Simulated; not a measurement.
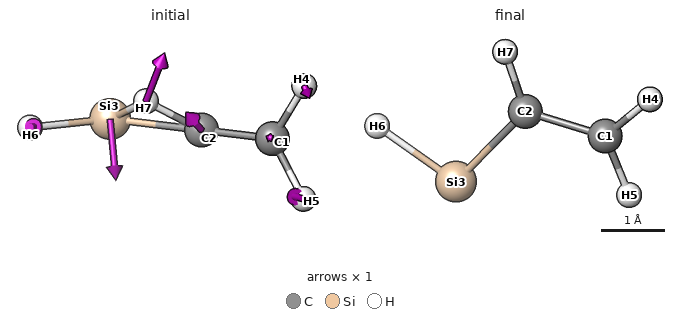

The structure of C₂H₄Si before (left) and after (right) a relaxation, at one scale. The purple arrows give the displacements, at their true length.

The picture is a ball-and-stick view, seen at a tilt.

Computed with RKS PBE-D4/def2-SVP.

Input file:
```yaml
crystal:
  periodic: [false, false, false]
  atoms:
    - {symbol: C, position_ang: [-1.276600, -0.244651, -0.787222]}
    - {symbol: C, position_ang: [-0.180977, -0.035012, -0.111267]}
    - {symbol: Si, position_ang: [1.233267, 0.236741, 0.760475]}
    - {symbol: H, position_ang: [-1.770132, -1.216268, -0.801155]}
    - {symbol: H, position_ang: [-1.753895, 0.541318, -1.372228]}
    - {symbol: H, position_ang: [1.190331, 0.692184, 2.161579]}
    - {symbol: H, position_ang: [0.018620, -0.246905, 0.907979]}
basis:
  gaussian: {orbitals: def2-SVP}
hamiltonian: {xc: pbe, dispersion: d4}
relax: {f_tol: 0.03, max_steps: 250}
```

Launched with:
```bash
dft run in.yaml --threads 2 --pin off --events-out ev --progress --plain --max-ram 4352MiB
```

> Describe what moved and what it gained.

The largest move after the best rigid fit is that of Si3, 1.02 Å. Largest moves by element: Si 1.02 Å, H 0.98 Å, C 0.54 Å. Some distances before and after: Si3–H7 1.316 → 2.685 Å, C2–Si3 1.683 → 1.898 Å, Si3–H6 1.474 → 1.551 Å, C1–C2 1.304 → 1.358 Å. Bonds break, among them: Si3–H7 (1.32 → 2.68 Å). Bond angles that change, for instance: Si3–C2–H7 51.4° → 124.6°, C1–C2–Si3 180.0° → 118.0°, C2–Si3–H6 121.2° → 95.5°. Over 18 geometry steps the energy falls by 3.339 eV. The largest force component goes from 9.5 to 0.011 eV/Å. The forces were under the threshold at step 15 (counted from 0), but the run went on from there. Cost: 16 s on 2 threads of Arm Neoverse V1 (shared host).
